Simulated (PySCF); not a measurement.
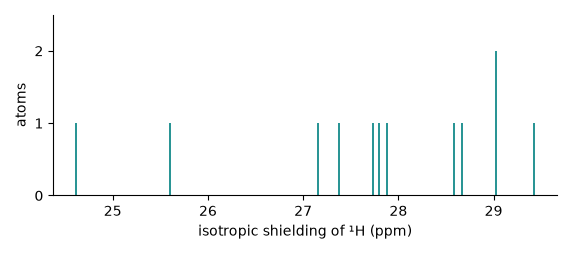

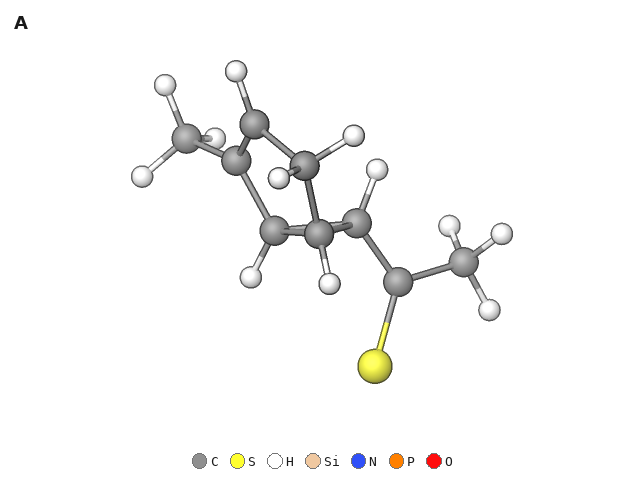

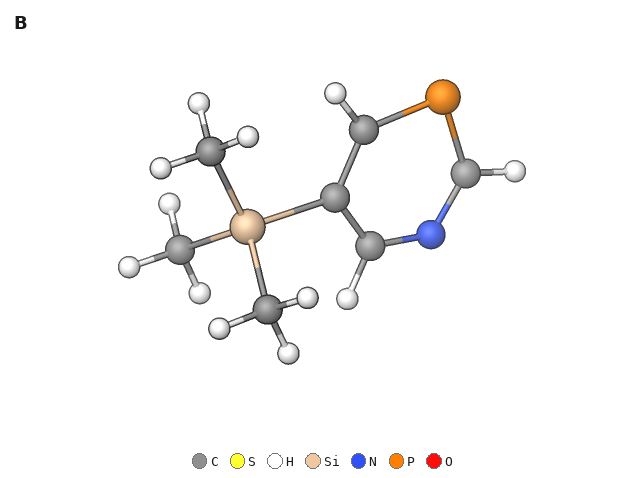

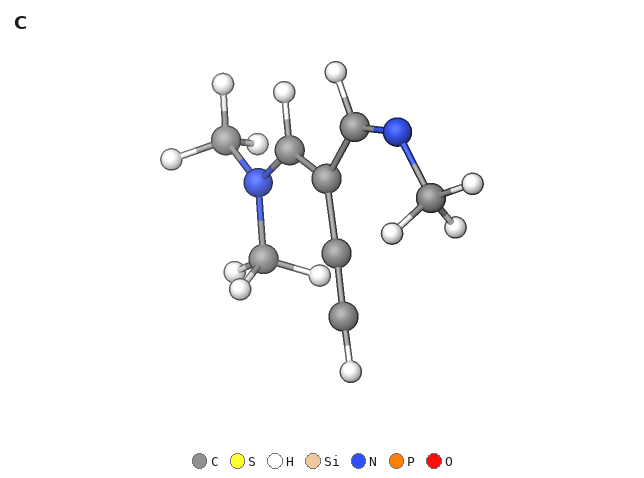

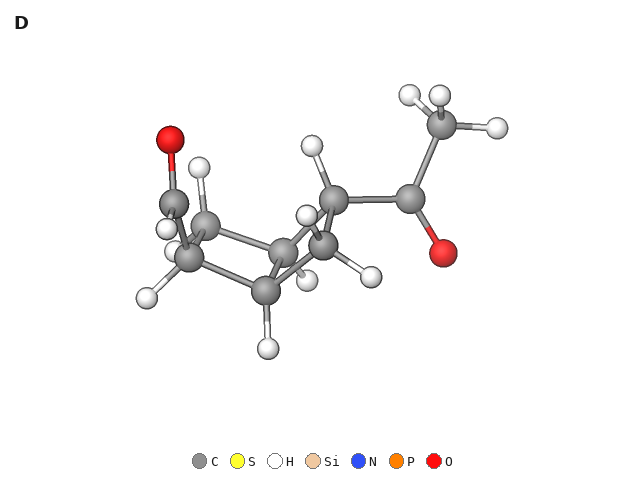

The sticks are computed shieldings of one of the molecules, for one fixed geometry (GFN2-xTB) with near-equal lines merged to their mean. Low shielding means a high chemical shift. Method: GIAO PBE0/pcSseg-1 NMR shielding, non-relativistic, gas phase (PySCF 2.14.0).

> Match the spectrum to a structure.

C, `C#CC(/C=N\C)=C\N(C)C`. Its 12 H atoms give lines at 24.61, 25.60, 27.15, 27.37, 27.74, 27.80, 27.88, 28.59, 28.66, 29.02 (2 atoms), 29.42 ppm.

The geometry is semi-empirical. Around P, Si such bond lengths and angles can be off by a tenth of an ångström or more and by several degrees, and values that hang on the shape move with them.

Timing: 4 timed runs behind this (PBE0/pcSseg-1 NMR shielding; inputs of 22 to 23 atoms) took 44 s to 1.8 min of wall time each, on one thread (processor not recorded).
